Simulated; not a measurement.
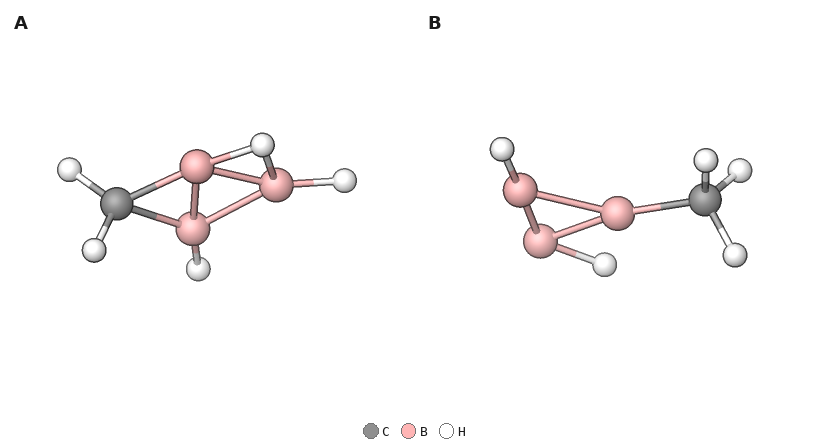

2 stationary structures of one formula. Geometries: PBE0-D4/def2-TZVP. Electronic energies: RHF-CCSD(T) (frozen core)/def2-TZVPP, without zero-point energy. No frequency run is at hand to confirm each as a minimum. Each is one conformer, not always the lowest.

Rank them by energy, lowest first.

Answer. A is lowest; B lies 15.3 kcal/mol above it.

Give E(B) − E(A) in kcal/mol at these levels too: r2SCAN-D4/def2-TZVPP; PBE0-D4/def2-TZVPP; RHF-CCSD(T) (frozen core)/def2-TZVPP; ωB97M-V/def2-TZVPP; PBE-D4/def2-TZVPP; PBE0-D4/def2-TZVP; B3LYP-D4/def2-TZVPP.

| level | E(B) − E(A) (kcal/mol) |
| --- | --- |
| r2SCAN-D4/def2-TZVPP | +20.0 |
| PBE0-D4/def2-TZVPP | +20.9 |
| RHF-CCSD(T) (frozen core)/def2-TZVPP | +15.3 |
| ωB97M-V/def2-TZVPP | +18.7 |
| PBE-D4/def2-TZVPP | +20.5 |
| PBE0-D4/def2-TZVP | +21.0 |
| B3LYP-D4/def2-TZVPP | +17.8 |

Time and hardware: 14 timed runs behind this (inputs of 9 atoms) took 3.3 s to 2 min of wall time each (median 5.5 s), on 2 threads of Intel Xeon Platinum 8259CL. The hosts were shared with other jobs. The program was a development build.
